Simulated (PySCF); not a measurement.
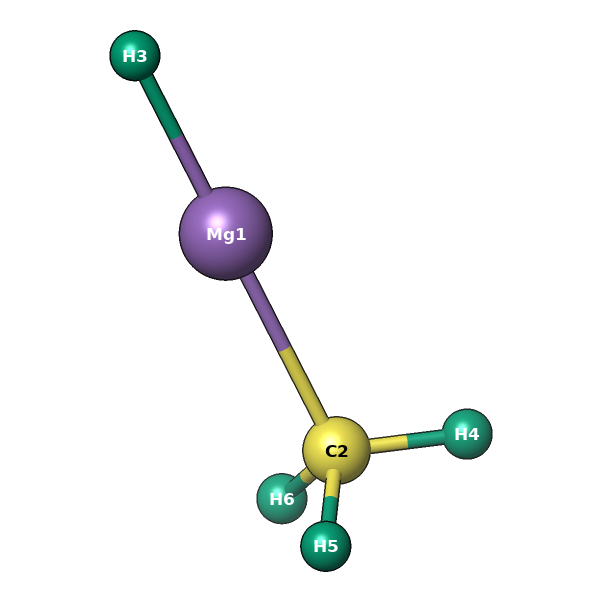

Atoms carry their numbers in the input. The geometry was computed by an optimisation with PBE0-D4/def2-TZVP. No frequency run is at hand to confirm it as a minimum.

Which atoms are bonded, and how long are the bonds?

| bond | length (Å) |
| --- | --- |
| Mg1–C2 | 2.083 |
| Mg1–H3 | 1.710 |
| C2–H4 | 1.095 |
| C2–H5 | 1.095 |
| C2–H6 | 1.095 |

A run of the PBE0-D4/def2-TZVP relaxation behind this (6 atoms in its input) took 20 s on 4 threads of Arm Neoverse V1. The host was shared, so the time is rough.
